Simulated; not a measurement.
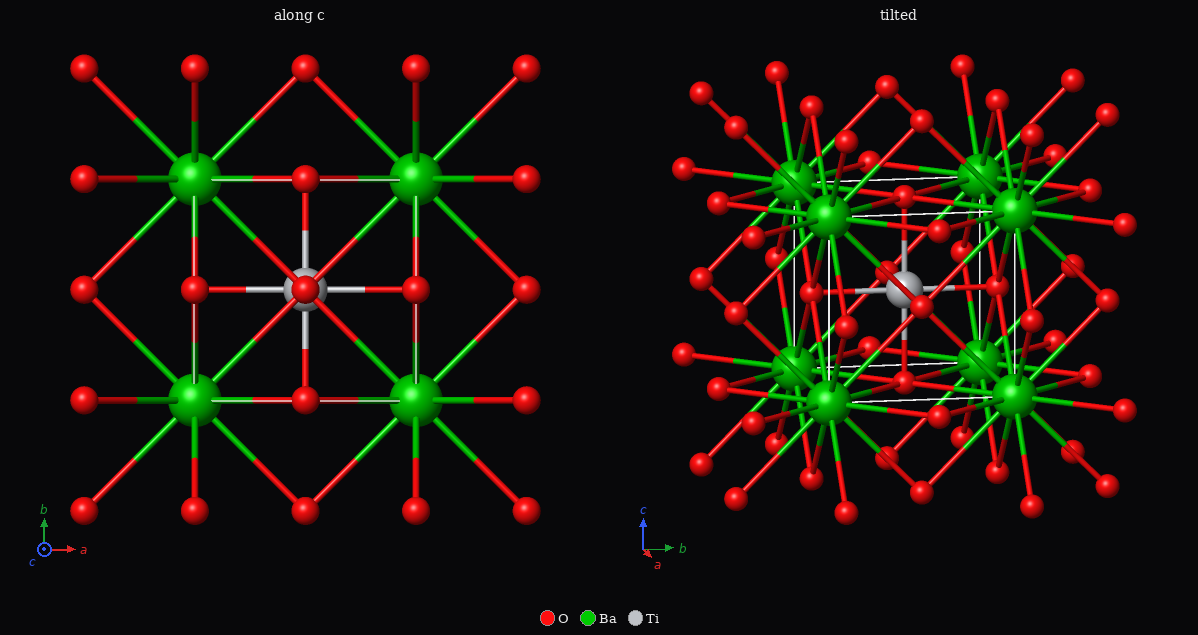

We look at a ball-and-stick model of the crystal along the c axis and slightly off an axis. Thin lines show the conventional unit cell, with boundary atoms drawn in all their periodic places. Some atoms of the next cells are drawn as well.

BaTiO3, space group Pm-3m (No. 221), a = 4.17 Å, b = 4.17 Å, c = 4.17 Å, α = 90.00°, β = 90.00°, γ = 90.00°.

Theory: DFT, PAW plane waves, PBE with on-site terms. Numerical settings: wavefunction cutoff 420 eV, k-points about 0.26 Å⁻¹ apart, cold smearing of 0.2 eV, 12 % on-site exact exchange on Ti d, no spin polarisation.

### Metal or not?

A semiconductor at this level, with a gap of 1.70 eV on the k-mesh (the true edges may lie between mesh points, so the gap can be somewhat smaller).

### Which way would the volume go on relaxing?

The computed pressure is -13.5 GPa (stretched: it would shrink).

The structure is a generated cell, made by putting these elements into a known structure type (the compound may or may not exist in this form); no relaxation was done. The program was used for an electronic-structure calculation on it.

At this level of theory the cell isn't at rest (stretched, at -13 GPa), so its distances can differ from those at equilibrium, the more so the softer the solid.

Timing: the run behind this (10 atoms in its input) needed 80 s of wall time on one thread (processor not recorded). The program was a development build.
